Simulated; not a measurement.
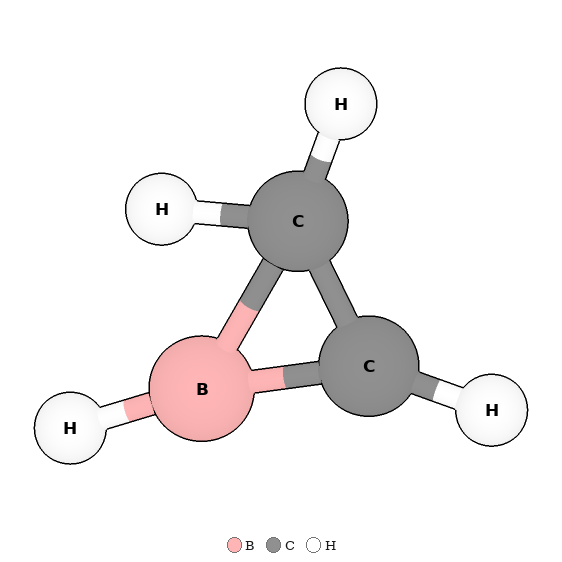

State: charge +1, singlet. Computed geometry: PBE0-D4/def2-TZVP optimisation. No frequency run is at hand to confirm it as a minimum. Method: RKS PBE0-D4/def2-TZVPP.

What does the calculation give?

The species is C2H4B(+).
- HOMO energy (Kohn–Sham orbital): −16.87 eV
- LUMO energy (Kohn–Sham orbital): −8.04 eV
- HOMO–LUMO gap: 8.83 eV
- dispersion correction: −5.2 kJ/mol

Cost: the PBE0-D4/def2-TZVPP run behind this (7 atoms in its input) took 1.4 s of wall time on 2 threads of Arm Neoverse V1. The host was shared, so the time is rough. The program was a development build.
